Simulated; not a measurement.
## Electronic structure of C$_{7}$H$_{7}$CoO$_{3}$ (Co(methallyl)(CO)3) (charge −1, doublet) in real space

| atom | x (Å) | y (Å) | z (Å) |
| --- | --- | --- | --- |
| Co | -0.0366 | 0.4378 | -1.1341 |
| C | -1.4352 | 0.0092 | 1.3739 |
| C | -0.0673 | -0.1029 | 1.0502 |
| C | 0.6223 | -1.4412 | 1.2651 |
| C | 0.7402 | 1.0368 | 0.7131 |
| H | -1.9441 | 0.9844 | 1.3341 |
| H | -2.0554 | -0.8891 | 1.5184 |
| H | 0.8884 | -1.5780 | 2.3400 |
| H | -0.0321 | -2.2882 | 0.9738 |
| H | 1.5501 | -1.5126 | 0.6650 |
| H | 0.3621 | 2.0393 | 0.9731 |
| H | 1.8348 | 0.9318 | 0.8003 |
| C | 1.5284 | 0.4764 | -1.9166 |
| O | 2.5904 | 0.5236 | -2.4279 |
| C | -1.0403 | 1.8156 | -1.5906 |
| O | -1.6532 | 2.7261 | -2.0222 |
| C | -0.7186 | -1.0848 | -1.7255 |
| O | -1.1339 | -2.0843 | -2.1901 |

Geometry: PBE-D4/def2-SVP; ⟨S²⟩ = 0.82, above the pure value of 0.75.

The calculation used UKS PBE0-D4/def2-TZVP.

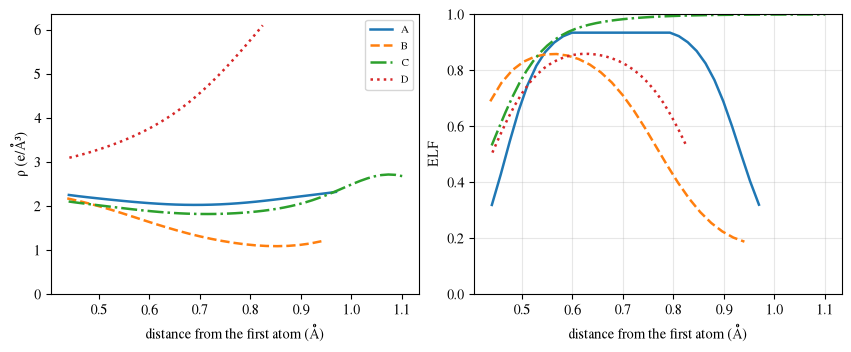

Figure 1. Total electron density and ELF along straight lines between neighbouring atoms. The curves leave out the atomic cores.

Which curve belongs to which contact (C–C, C–Co, C–H and C–O)? The first atom named is at distance zero.

Answer. Curve A: C–C (1.41 Å): ρ at the midpoint is about 2 e/Å³; the ELF peaks at about 0.95 between the atoms, as expected for a covalent bond. Curve B: C–Co (1.75 Å): ρ is about 1.1 e/Å³ halfway; the ELF peaks at about 0.85 in the valence shell of C, 0.6 Å from its nucleus, and is about 0.25 at the midpoint. Curve C: C–H (1.10 Å): ρ is about 1.9 e/Å³ halfway; the ELF climbs to about 1 towards the hydrogen, as it does in any bond to H (a covalent bond by its length). Curve D: C–O (1.18 Å): ρ is about 3.7 e/Å³ halfway; the ELF peaks at about 0.85 between the atoms; a multiple bond.

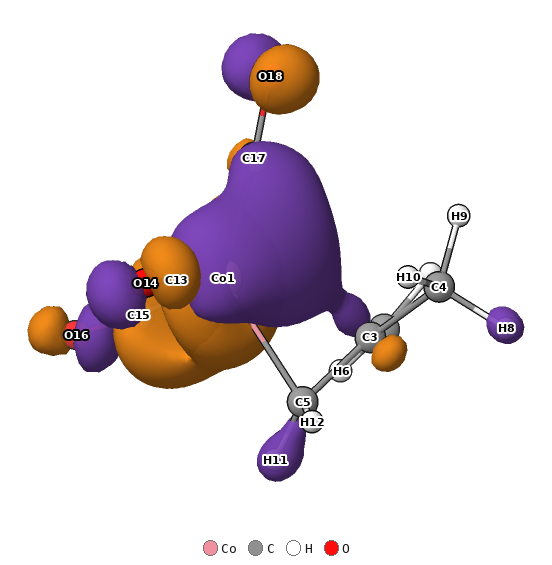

Figure 2. The HOMO−1 (α) at ±0.1 Å⁻³ᐟ² (orange and purple are the two phases), seen from one side.

Describe this orbital and give its energy.

Answer. By Hirshfeld shares it lies mainly on Co1 (about 60 %), C15 (about 10 %), C13 (about 5 %) and C17 (about 5 %). Its energy is −1.99 eV.

Run time: the PBE0-D4/def2-TZVP single point behind this (18 atoms in its input) took 22 s of wall time on one NVIDIA H100 GPU, with 2 threads of AMD EPYC 7R13. Launch command: `dft run in.yaml --threads 2 --pin off --events-out ev --progress --plain --max-ram 32768MiB --backend cuda --devices 0, --max-vram 18GiB`. The host and GPU were shared with other jobs. The program was a development build.
